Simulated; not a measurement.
## C$_{2}$H$_{6}$BF: molecular dynamics (part 1 of 4)

C$_{2}$H$_{6}$BF, computed with RKS B3LYP-D4/STO-3G.

It belongs to a series of runs on one base structure; here: dynamics from the last frame of an earlier run. Figures and captions count atoms from 1; the log counts them from 0 in places.

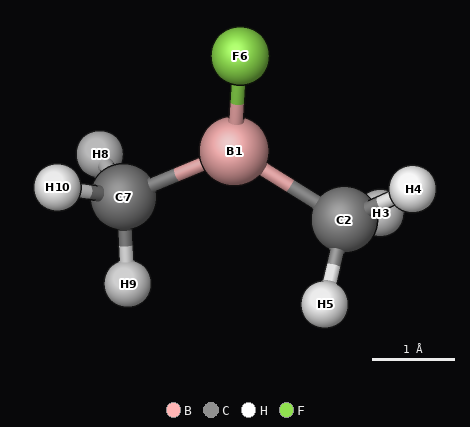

Figure 1. The structure as given in the input (ball-and-stick view, seen at a tilt; atoms are numbered from 1 in the order of the input).

The input:
```yaml
crystal:
  periodic: [false, false, false]
  atoms:
    - { symbol: B, position_ang: [-0.029894, -0.130354, -0.014071] }
    - { symbol: C, position_ang: [0.018926, 0.025612, 1.57533] }
    - { symbol: H, position_ang: [-0.421187, -0.878139, 2.095724] }
    - { symbol: H, position_ang: [1.047509, 0.054864, 2.002233] }
    - { symbol: H, position_ang: [-0.503107, 0.9728, 1.82024] }
    - { symbol: F, position_ang: [1.132908, -0.41865, -0.630012] }
    - { symbol: C, position_ang: [-1.376097, 0.116572, -0.804643] }
    - { symbol: H, position_ang: [-1.804807, -0.812651, -1.1499] }
    - { symbol: H, position_ang: [-2.101278, 0.658252, -0.21186] }
    - { symbol: H, position_ang: [-1.207377, 0.737945, -1.680064] }
basis:
  gaussian: { orbitals: STO-3G }
hamiltonian:
  xc: b3lyp
  dispersion: d4
md:
  timestep: 0.25
  n_steps: 250
  ensemble: nvt_nose_hoover
  temperature: 300.0
  initial_velocities: maxwell_boltzmann
  seed: 290260
```

Run on 1 thread of Arm Neoverse V2, 24 GiB of memory available, shared host.

Launched with:
```bash
dft run input.yaml --threads 1 --pin off --max-ram 2048MiB --backend cpu --events-out ev --progress --plain --runs-dir out
```

What the program printed:
```
Engine: dft, aarch64-unknown-linux-gnu
Functional definition: B3LYP
  parameter a0 = 0.2
  parameter ax = 0.72
  parameter ac = 0.81
  exchange = (1 - a0 - ax)*slater_x + ax*b88_x + a0*exact_x
  correlation = (1 - ac)*vwn_rpa_c + ac*lyp_c
389 factors; integrals over basis functions are off by at most 1.5e-5 eV
mean field evaluation 1: about -5493.2774 eV, gradient 1.1e1 eV
mean field evaluation 2: about -5493.2437 eV, gradient 1.2e1 eV
mean field evaluation 4: about -5493.6822 eV, gradient 6.7e-1 eV
mean field evaluation 8: about -5493.6104 eV, gradient 4.4e-3 eV
mean field -5493.61038523 eV, -201.8864579542 hartree, gradient 1.5e-5 eV, S^2 0.000000; 0 other end points of the search recorded, 0 dependent functions left out
the calculation of the forces begins
reference -5493.61055478 eV, -201.8864641852 hartree; 16, 16 occupied and 10, 10 virtual orbitals, 389 factors
md step     0: t =     0.00 fs  T =   300.0 K  F+E_penalty+E_count = -5493.82237940 eV  E_kin = 0.310224 eV  conserved = -5493.51215540 eV  (21 SCF iters)
these checks for a lower state are left out or cut short: starts, cluster_reference, orbital_swaps, neighbouring_geometries, increment
389 factors; integrals over basis functions are off by at most 1.5e-5 eV
mean field evaluation 16: about -5493.6091 eV, gradient 2.1e-4 eV
mean field -5493.60914070 eV, -201.8864122187 hartree, gradient 1.0e-5 eV, S^2 0.000000; 0 other end points of the search recorded, 0 dependent functions left out
the calculation of the forces begins
reference -5493.60931013 eV, -201.8864184453 hartree; 16, 16 occupied and 10, 10 virtual orbitals, 389 factors
md step     1: t =     0.25 fs  T =   298.8 K  F+E_penalty+E_count = -5493.82110330 eV  E_kin = 0.309001 eV  conserved = -5493.51210262 eV  (20 SCF iters)
[... from here on the SCF iterations and repeated set-up lines of each step are left out, up to the last step ...]
md step     2: t =     0.50 fs  T =   295.4 K  F+E_penalty+E_count = -5493.81748856 eV  E_kin = 0.305459 eV  conserved = -5493.51202974 eV  (20 SCF iters)
md step     3: t =     0.75 fs  T =   290.9 K  F+E_penalty+E_count = -5493.81271147 eV  E_kin = 0.300765 eV  conserved = -5493.51194656 eV  (20 SCF iters)
md step     4: t =     1.00 fs  T =   286.5 K  F+E_penalty+E_count = -5493.80810040 eV  E_kin = 0.296235 eV  conserved = -5493.51186546 eV  (20 SCF iters)
md step     5: t =     1.25 fs  T =   283.5 K  F+E_penalty+E_count = -5493.80494247 eV  E_kin = 0.293144 eV  conserved = -5493.51179943 eV  (20 SCF iters)
md step     6: t =     1.50 fs  T =   282.9 K  F+E_penalty+E_count = -5493.80428210 eV  E_kin = 0.292524 eV  conserved = -5493.51175967 eV  (20 SCF iters)
md step     7: t =     1.75 fs  T =   285.3 K  F+E_penalty+E_count = -5493.80674834 eV  E_kin = 0.294997 eV  conserved = -5493.51175327 eV  (20 SCF iters)
md step     8: t =     2.00 fs  T =   290.8 K  F+E_penalty+E_count = -5493.81244525 eV  E_kin = 0.300666 eV  conserved = -5493.51178176 eV  (19 SCF iters)
md step     9: t =     2.25 fs  T =   298.9 K  F+E_penalty+E_count = -5493.82092845 eV  E_kin = 0.309092 eV  conserved = -5493.51184072 eV  (20 SCF iters)
md step    10: t =     2.50 fs  T =   308.8 K  F+E_penalty+E_count = -5493.83127243 eV  E_kin = 0.319357 eV  conserved = -5493.51192082 eV  (20 SCF iters)
md step    11: t =     2.75 fs  T =   319.3 K  F+E_penalty+E_count = -5493.84221374 eV  E_kin = 0.330210 eV  conserved = -5493.51200983 eV  (20 SCF iters)
md step    12: t =     3.00 fs  T =   329.0 K  F+E_penalty+E_count = -5493.85233970 eV  E_kin = 0.340252 eV  conserved = -5493.51209506 eV  (20 SCF iters)
md step    13: t =     3.25 fs  T =   336.7 K  F+E_penalty+E_count = -5493.86028544 eV  E_kin = 0.348127 eV  conserved = -5493.51216561 eV  (20 SCF iters)
md step    14: t =     3.50 fs  T =   341.1 K  F+E_penalty+E_count = -5493.86490507 eV  E_kin = 0.352698 eV  conserved = -5493.51221395 eV  (20 SCF iters)
md step    15: t =     3.75 fs  T =   341.5 K  F+E_penalty+E_count = -5493.86539277 eV  E_kin = 0.353163 eV  conserved = -5493.51223638 eV  (20 SCF iters)
md step    16: t =     4.00 fs  T =   337.6 K  F+E_penalty+E_count = -5493.86134449 eV  E_kin = 0.349117 eV  conserved = -5493.51223292 eV  (20 SCF iters)
md step    17: t =     4.25 fs  T =   329.3 K  F+E_penalty+E_count = -5493.85276272 eV  E_kin = 0.340560 eV  conserved = -5493.51220642 eV  (20 SCF iters)
md step    18: t =     4.50 fs  T =   317.1 K  F+E_penalty+E_count = -5493.84001710 eV  E_kin = 0.327857 eV  conserved = -5493.51216144 eV  (20 SCF iters)
md step    19: t =     4.75 fs  T =   301.4 K  F+E_penalty+E_count = -5493.82377683 eV  E_kin = 0.311673 eV  conserved = -5493.51210311 eV  (20 SCF iters)
md step    20: t =     5.00 fs  T =   283.2 K  F+E_penalty+E_count = -5493.80493113 eV  E_kin = 0.292891 eV  conserved = -5493.51203659 eV  (22 SCF iters)
md step    21: t =     5.25 fs  T =   263.6 K  F+E_penalty+E_count = -5493.78450884 eV  E_kin = 0.272537 eV  conserved = -5493.51196646 eV  (20 SCF iters)
md step    22: t =     5.50 fs  T =   243.4 K  F+E_penalty+E_count = -5493.76360489 eV  E_kin = 0.251702 eV  conserved = -5493.51189672 eV  (20 SCF iters)
md step    23: t =     5.75 fs  T =   223.8 K  F+E_penalty+E_count = -5493.74331571 eV  E_kin = 0.231478 eV  conserved = -5493.51183066 eV  (20 SCF iters)
md step    24: t =     6.00 fs  T =   205.9 K  F+E_penalty+E_count = -5493.72468344 eV  E_kin = 0.212906 eV  conserved = -5493.51177110 eV  (20 SCF iters)
md step    25: t =     6.25 fs  T =   190.4 K  F+E_penalty+E_count = -5493.70864747 eV  E_kin = 0.196921 eV  conserved = -5493.51172098 eV  (20 SCF iters)
md step    26: t =     6.50 fs  T =   178.2 K  F+E_penalty+E_count = -5493.69599955 eV  E_kin = 0.184313 eV  conserved = -5493.51168254 eV  (20 SCF iters)
md step    27: t =     6.75 fs  T =   169.9 K  F+E_penalty+E_count = -5493.68734461 eV  E_kin = 0.175685 eV  conserved = -5493.51165804 eV  (20 SCF iters)
md step    28: t =     7.00 fs  T =   165.8 K  F+E_penalty+E_count = -5493.68306521 eV  E_kin = 0.171418 eV  conserved = -5493.51164927 eV  (20 SCF iters)
md step    29: t =     7.25 fs  T =   166.0 K  F+E_penalty+E_count = -5493.68329286 eV  E_kin = 0.171642 eV  conserved = -5493.51165731 eV  (20 SCF iters)
md step    30: t =     7.50 fs  T =   170.4 K  F+E_penalty+E_count = -5493.68788990 eV  E_kin = 0.176218 eV  conserved = -5493.51168329 eV  (20 SCF iters)
md step    31: t =     7.75 fs  T =   178.6 K  F+E_penalty+E_count = -5493.69644145 eV  E_kin = 0.184733 eV  conserved = -5493.51172590 eV  (20 SCF iters)
md step    32: t =     8.00 fs  T =   190.0 K  F+E_penalty+E_count = -5493.70826871 eV  E_kin = 0.196511 eV  conserved = -5493.51178363 eV  (20 SCF iters)
md step    33: t =     8.25 fs  T =   203.7 K  F+E_penalty+E_count = -5493.72245876 eV  E_kin = 0.210640 eV  conserved = -5493.51185341 eV  (20 SCF iters)
md step    34: t =     8.50 fs  T =   218.6 K  F+E_penalty+E_count = -5493.73791741 eV  E_kin = 0.226033 eV  conserved = -5493.51193035 eV  (20 SCF iters)
md step    35: t =     8.75 fs  T =   233.5 K  F+E_penalty+E_count = -5493.75344558 eV  E_kin = 0.241495 eV  conserved = -5493.51200857 eV  (19 SCF iters)
md step    36: t =     9.00 fs  T =   247.4 K  F+E_penalty+E_count = -5493.76783475 eV  E_kin = 0.255826 eV  conserved = -5493.51208115 eV  (20 SCF iters)
md step    37: t =     9.25 fs  T =   259.1 K  F+E_penalty+E_count = -5493.77997776 eV  E_kin = 0.267925 eV  conserved = -5493.51214047 eV  (20 SCF iters)
md step    38: t =     9.50 fs  T =   267.8 K  F+E_penalty+E_count = -5493.78898584 eV  E_kin = 0.276910 eV  conserved = -5493.51217949 eV  (20 SCF iters)
md step    39: t =     9.75 fs  T =   272.9 K  F+E_penalty+E_count = -5493.79429780 eV  E_kin = 0.282226 eV  conserved = -5493.51219248 eV  (20 SCF iters)
md step    40: t =    10.00 fs  T =   274.4 K  F+E_penalty+E_count = -5493.79576628 eV  E_kin = 0.283728 eV  conserved = -5493.51217619 eV  (19 SCF iters)
md step    41: t =    10.25 fs  T =   272.4 K  F+E_penalty+E_count = -5493.79370343 eV  E_kin = 0.281729 eV  conserved = -5493.51213110 eV  (19 SCF iters)
md step    42: t =    10.50 fs  T =   267.9 K  F+E_penalty+E_count = -5493.78887018 eV  E_kin = 0.276983 eV  conserved = -5493.51206170 eV  (19 SCF iters)
md step    43: t =    10.75 fs  T =   261.7 K  F+E_penalty+E_count = -5493.78240088 eV  E_kin = 0.270617 eV  conserved = -5493.51197673 eV  (22 SCF iters)
md step    44: t =    11.00 fs  T =   255.3 K  F+E_penalty+E_count = -5493.77566379 eV  E_kin = 0.263986 eV  conserved = -5493.51188822 eV  (19 SCF iters)
md step    45: t =    11.25 fs  T =   250.0 K  F+E_penalty+E_count = -5493.77007229 eV  E_kin = 0.258491 eV  conserved = -5493.51180967 eV  (19 SCF iters)
md step    46: t =    11.50 fs  T =   247.0 K  F+E_penalty+E_count = -5493.76687437 eV  E_kin = 0.255368 eV  conserved = -5493.51175372 eV  (19 SCF iters)
md step    47: t =    11.75 fs  T =   247.1 K  F+E_penalty+E_count = -5493.76695716 eV  E_kin = 0.255493 eV  conserved = -5493.51172961 eV  (19 SCF iters)
md step    48: t =    12.00 fs  T =   250.7 K  F+E_penalty+E_count = -5493.77070398 eV  E_kin = 0.259248 eV  conserved = -5493.51174131 eV  (19 SCF iters)
md step    49: t =    12.25 fs  T =   257.7 K  F+E_penalty+E_count = -5493.77793296 eV  E_kin = 0.266452 eV  conserved = -5493.51178670 eV  (19 SCF iters)
md step    50: t =    12.50 fs  T =   267.3 K  F+E_penalty+E_count = -5493.78792957 eV  E_kin = 0.276399 eV  conserved = -5493.51185806 eV  (18 SCF iters)
md step    51: t =    12.75 fs  T =   278.5 K  F+E_penalty+E_count = -5493.79956458 eV  E_kin = 0.287971 eV  conserved = -5493.51194389 eV  (19 SCF iters)
md step    52: t =    13.00 fs  T =   289.9 K  F+E_penalty+E_count = -5493.81147149 eV  E_kin = 0.299815 eV  conserved = -5493.51203135 eV  (19 SCF iters)
md step    53: t =    13.25 fs  T =   300.3 K  F+E_penalty+E_count = -5493.82224634 eV  E_kin = 0.310538 eV  conserved = -5493.51210859 eV  (19 SCF iters)
md step    54: t =    13.50 fs  T =   308.4 K  F+E_penalty+E_count = -5493.83063316 eV  E_kin = 0.318892 eV  conserved = -5493.51216670 eV  (18 SCF iters)
md step    55: t =    13.75 fs  T =   313.2 K  F+E_penalty+E_count = -5493.83566606 eV  E_kin = 0.323918 eV  conserved = -5493.51220067 eV  (19 SCF iters)
md step    56: t =    14.00 fs  T =   314.3 K  F+E_penalty+E_count = -5493.83675249 eV  E_kin = 0.325022 eV  conserved = -5493.51220917 eV  (19 SCF iters)
md step    57: t =    14.25 fs  T =   311.4 K  F+E_penalty+E_count = -5493.83369780 eV  E_kin = 0.322009 eV  conserved = -5493.51219430 eV  (19 SCF iters)
md step    58: t =    14.50 fs  T =   304.7 K  F+E_penalty+E_count = -5493.82667938 eV  E_kin = 0.315050 eV  conserved = -5493.51216003 eV  (19 SCF iters)
md step    59: t =    14.75 fs  T =   294.6 K  F+E_penalty+E_count = -5493.81618808 eV  E_kin = 0.304632 eV  conserved = -5493.51211134 eV  (19 SCF iters)
md step    60: t =    15.00 fs  T =   281.9 K  F+E_penalty+E_count = -5493.80295272 eV  E_kin = 0.291479 eV  conserved = -5493.51205329 eV  (19 SCF iters)
md step    61: t =    15.25 fs  T =   267.4 K  F+E_penalty+E_count = -5493.78786168 eV  E_kin = 0.276474 eV  conserved = -5493.51199043 eV  (19 SCF iters)
md step    62: t =    15.50 fs  T =   252.0 K  F+E_penalty+E_count = -5493.77189035 eV  E_kin = 0.260589 eV  conserved = -5493.51192656 eV  (19 SCF iters)
md step    63: t =    15.75 fs  T =   236.8 K  F+E_penalty+E_count = -5493.75603822 eV  E_kin = 0.244820 eV  conserved = -5493.51186481 eV  (19 SCF iters)
md step    64: t =    16.00 fs  T =   222.6 K  F+E_penalty+E_count = -5493.74127555 eV  E_kin = 0.230135 eV  conserved = -5493.51180802 eV  (19 SCF iters)
md step    65: t =    16.25 fs  T =   210.3 K  F+E_penalty+E_count = -5493.72849717 eV  E_kin = 0.217426 eV  conserved = -5493.51175886 eV  (19 SCF iters)
md step    66: t =    16.50 fs  T =   200.6 K  F+E_penalty+E_count = -5493.71848046 eV  E_kin = 0.207469 eV  conserved = -5493.51171939 eV  (19 SCF iters)
md step    67: t =    16.75 fs  T =   194.3 K  F+E_penalty+E_count = -5493.71184774 eV  E_kin = 0.200884 eV  conserved = -5493.51169184 eV  (22 SCF iters)
md step    68: t =    17.00 fs  T =   191.6 K  F+E_penalty+E_count = -5493.70903015 eV  E_kin = 0.198101 eV  conserved = -5493.51167820 eV  (20 SCF iters)
md step    69: t =    17.25 fs  T =   192.8 K  F+E_penalty+E_count = -5493.71023622 eV  E_kin = 0.199327 eV  conserved = -5493.51168007 eV  (20 SCF iters)
md step    70: t =    17.50 fs  T =   197.8 K  F+E_penalty+E_count = -5493.71542707 eV  E_kin = 0.204522 eV  conserved = -5493.51169843 eV  (20 SCF iters)
md step    71: t =    17.75 fs  T =   206.4 K  F+E_penalty+E_count = -5493.72430229 eV  E_kin = 0.213386 eV  conserved = -5493.51173355 eV  (19 SCF iters)
md step    72: t =    18.00 fs  T =   217.9 K  F+E_penalty+E_count = -5493.73629954 eV  E_kin = 0.225360 eV  conserved = -5493.51178413 eV  (19 SCF iters)
md step    73: t =    18.25 fs  T =   231.7 K  F+E_penalty+E_count = -5493.75061400 eV  E_kin = 0.239639 eV  conserved = -5493.51184809 eV  (20 SCF iters)
md step    74: t =    18.50 fs  T =   246.8 K  F+E_penalty+E_count = -5493.76623698 eV  E_kin = 0.255220 eV  conserved = -5493.51192134 eV  (20 SCF iters)
md step    75: t =    18.75 fs  T =   262.0 K  F+E_penalty+E_count = -5493.78201934 eV  E_kin = 0.270959 eV  conserved = -5493.51199879 eV  (20 SCF iters)
md step    76: t =    19.00 fs  T =   276.2 K  F+E_penalty+E_count = -5493.79675546 eV  E_kin = 0.285656 eV  conserved = -5493.51207392 eV  (20 SCF iters)
md step    77: t =    19.25 fs  T =   288.3 K  F+E_penalty+E_count = -5493.80928628 eV  E_kin = 0.298160 eV  conserved = -5493.51213957 eV  (25 SCF iters)
md step    78: t =    19.50 fs  T =   297.3 K  F+E_penalty+E_count = -5493.81861299 eV  E_kin = 0.307478 eV  conserved = -5493.51218838 eV  (25 SCF iters)
md step    79: t =    19.75 fs  T =   302.6 K  F+E_penalty+E_count = -5493.82401062 eV  E_kin = 0.312892 eV  conserved = -5493.51221390 eV  (24 SCF iters)
md step    80: t =    20.00 fs  T =   303.7 K  F+E_penalty+E_count = -5493.82512657 eV  E_kin = 0.314051 eV  conserved = -5493.51221164 eV  (24 SCF iters)
md step    81: t =    20.25 fs  T =   300.8 K  F+E_penalty+E_count = -5493.82204695 eV  E_kin = 0.311045 eV  conserved = -5493.51218019 eV  (24 SCF iters)
md step    82: t =    20.50 fs  T =   294.4 K  F+E_penalty+E_count = -5493.81531453 eV  E_kin = 0.304411 eV  conserved = -5493.51212194 eV  (25 SCF iters)
md step    83: t =    20.75 fs  T =   285.4 K  F+E_penalty+E_count = -5493.80588612 eV  E_kin = 0.295101 eV  conserved = -5493.51204370 eV  (19 SCF iters)
md step    84: t =    21.00 fs  T =   275.0 K  F+E_penalty+E_count = -5493.79502505 eV  E_kin = 0.284367 eV  conserved = -5493.51195574 eV  (19 SCF iters)
md step    85: t =    21.25 fs  T =   264.6 K  F+E_penalty+E_count = -5493.78413810 eV  E_kin = 0.273602 eV  conserved = -5493.51187075 eV  (19 SCF iters)
md step    86: t =    21.50 fs  T =   255.4 K  F+E_penalty+E_count = -5493.77457748 eV  E_kin = 0.264148 eV  conserved = -5493.51180162 eV  (19 SCF iters)
md step    87: t =    21.75 fs  T =   248.6 K  F+E_penalty+E_count = -5493.76744055 eV  E_kin = 0.257089 eV  conserved = -5493.51175910 eV  (20 SCF iters)
md step    88: t =    22.00 fs  T =   244.8 K  F+E_penalty+E_count = -5493.76340388 eV  E_kin = 0.253098 eV  conserved = -5493.51174958 eV  (22 SCF iters)
md step    89: t =    22.25 fs  T =   244.0 K  F+E_penalty+E_count = -5493.76262407 eV  E_kin = 0.252330 eV  conserved = -5493.51177386 eV  (19 SCF iters)
md step    90: t =    22.50 fs  T =   246.0 K  F+E_penalty+E_count = -5493.76472483 eV  E_kin = 0.254414 eV  conserved = -5493.51182705 eV  (19 SCF iters)
md step    91: t =    22.75 fs  T =   250.0 K  F+E_penalty+E_count = -5493.76887115 eV  E_kin = 0.258526 eV  conserved = -5493.51189981 eV  (19 SCF iters)
md step    92: t =    23.00 fs  T =   254.8 K  F+E_penalty+E_count = -5493.77391293 eV  E_kin = 0.263526 eV  conserved = -5493.51198039 eV  (19 SCF iters)
md step    93: t =    23.25 fs  T =   259.3 K  F+E_penalty+E_count = -5493.77856692 eV  E_kin = 0.268144 eV  conserved = -5493.51205677 eV  (19 SCF iters)
md step    94: t =    23.50 fs  T =   262.2 K  F+E_penalty+E_count = -5493.78160238 eV  E_kin = 0.271159 eV  conserved = -5493.51211912 eV  (18 SCF iters)
md step    95: t =    23.75 fs  T =   262.6 K  F+E_penalty+E_count = -5493.78199799 eV  E_kin = 0.271555 eV  conserved = -5493.51216062 eV  (19 SCF iters)
md step    96: t =    24.00 fs  T =   259.8 K  F+E_penalty+E_count = -5493.77905150 eV  E_kin = 0.268633 eV  conserved = -5493.51217815 eV  (19 SCF iters)
md step    97: t =    24.25 fs  T =   253.4 K  F+E_penalty+E_count = -5493.77243389 eV  E_kin = 0.262064 eV  conserved = -5493.51217171 eV  (19 SCF iters)
md step    98: t =    24.50 fs  T =   243.6 K  F+E_penalty+E_count = -5493.76219323 eV  E_kin = 0.251893 eV  conserved = -5493.51214391 eV  (20 SCF iters)
md step    99: t =    24.75 fs  T =   230.6 K  F+E_penalty+E_count = -5493.74871889 eV  E_kin = 0.238503 eV  conserved = -5493.51209881 eV  (20 SCF iters)
md step   100: t =    25.00 fs  T =   215.2 K  F+E_penalty+E_count = -5493.73268107 eV  E_kin = 0.222562 eV  conserved = -5493.51204111 eV  (20 SCF iters)
md step   101: t =    25.25 fs  T =   198.2 K  F+E_penalty+E_count = -5493.71495823 eV  E_kin = 0.204941 eV  conserved = -5493.51197558 eV  (20 SCF iters)
md step   102: t =    25.50 fs  T =   180.5 K  F+E_penalty+E_count = -5493.69656209 eV  E_kin = 0.186647 eV  conserved = -5493.51190669 eV  (20 SCF iters)
md step   103: t =    25.75 fs  T =   163.2 K  F+E_penalty+E_count = -5493.67856627 eV  E_kin = 0.168751 eV  conserved = -5493.51183871 eV  (20 SCF iters)
md step   104: t =    26.00 fs  T =   147.3 K  F+E_penalty+E_count = -5493.66203915 eV  E_kin = 0.152318 eV  conserved = -5493.51177477 eV  (20 SCF iters)
md step   105: t =    26.25 fs  T =   133.8 K  F+E_penalty+E_count = -5493.64798579 eV  E_kin = 0.138348 eV  conserved = -5493.51171887 eV  (20 SCF iters)
md step   106: t =    26.50 fs  T =   123.5 K  F+E_penalty+E_count = -5493.63729056 eV  E_kin = 0.127725 eV  conserved = -5493.51167327 eV  (20 SCF iters)
md step   107: t =    26.75 fs  T =   117.2 K  F+E_penalty+E_count = -5493.63067055 eV  E_kin = 0.121163 eV  conserved = -5493.51164117 eV  (20 SCF iters)
md step   108: t =    27.00 fs  T =   115.2 K  F+E_penalty+E_count = -5493.62862992 eV  E_kin = 0.119164 eV  conserved = -5493.51162468 eV  (20 SCF iters)
md step   109: t =    27.25 fs  T =   118.0 K  F+E_penalty+E_count = -5493.63142455 eV  E_kin = 0.121985 eV  conserved = -5493.51162566 eV  (19 SCF iters)
md step   110: t =    27.50 fs  T =   125.3 K  F+E_penalty+E_count = -5493.63903425 eV  E_kin = 0.129605 eV  conserved = -5493.51164442 eV  (20 SCF iters)
md step   111: t =    27.75 fs  T =   137.0 K  F+E_penalty+E_count = -5493.65115091 eV  E_kin = 0.141716 eV  conserved = -5493.51168176 eV  (22 SCF iters)
md step   112: t =    28.00 fs  T =   152.5 K  F+E_penalty+E_count = -5493.66717784 eV  E_kin = 0.157725 eV  conserved = -5493.51173615 eV  (20 SCF iters)
md step   113: t =    28.25 fs  T =   170.9 K  F+E_penalty+E_count = -5493.68625208 eV  E_kin = 0.176772 eV  conserved = -5493.51180507 eV  (20 SCF iters)
md step   114: t =    28.50 fs  T =   191.3 K  F+E_penalty+E_count = -5493.70728644 eV  E_kin = 0.197775 eV  conserved = -5493.51188469 eV  (19 SCF iters)
md step   115: t =    28.75 fs  T =   212.3 K  F+E_penalty+E_count = -5493.72903351 eV  E_kin = 0.219492 eV  conserved = -5493.51196942 eV  (20 SCF iters)
md step   116: t =    29.00 fs  T =   232.7 K  F+E_penalty+E_count = -5493.75017236 eV  E_kin = 0.240608 eV  conserved = -5493.51205286 eV  (20 SCF iters)
md step   117: t =    29.25 fs  T =   251.3 K  F+E_penalty+E_count = -5493.76941167 eV  E_kin = 0.259839 eV  conserved = -5493.51212783 eV  (20 SCF iters)
md step   118: t =    29.50 fs  T =   266.9 K  F+E_penalty+E_count = -5493.78560365 eV  E_kin = 0.276044 eV  conserved = -5493.51218696 eV  (20 SCF iters)
```

Timing: the B3LYP-D4/STO-3G dynamics run behind this (10 atoms in its input) took 4.4 min (wall time) on one thread of Arm Neoverse V2. The machine was shared, so the time is rough. The program was a development build.
